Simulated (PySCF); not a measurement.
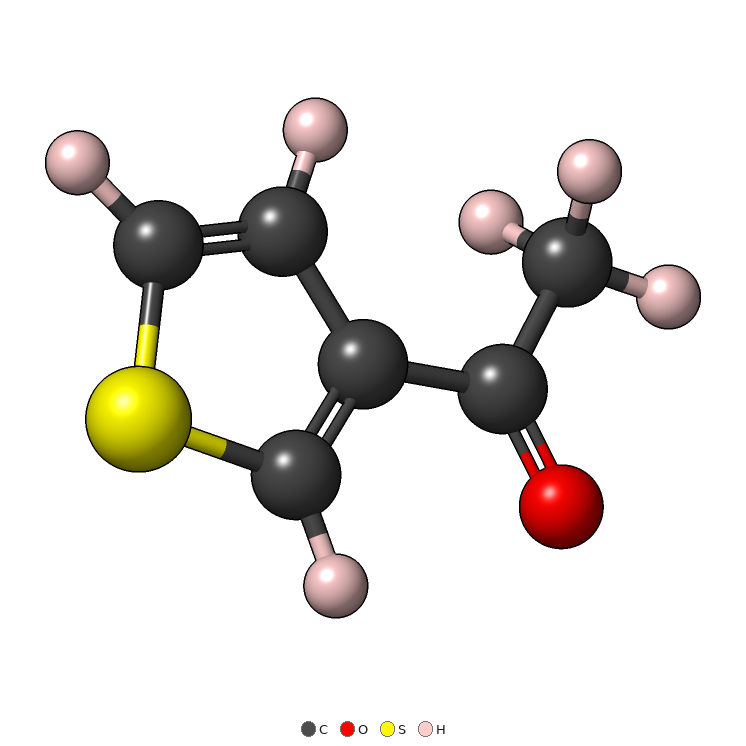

Figure drawn from computed geometries.

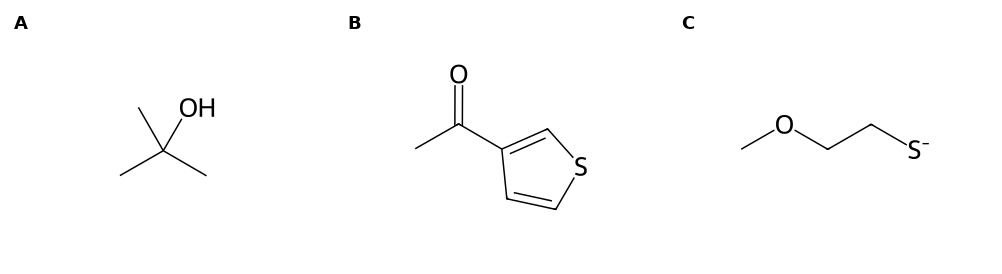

> The first picture shows one of the molecules drawn in the second. Which?

B, `CC(=O)c1ccsc1`.

Timing: 3 timed runs behind this (inputs of 12 to 15 atoms) took 31 to 74 s of wall time each, on one thread (processor not recorded).
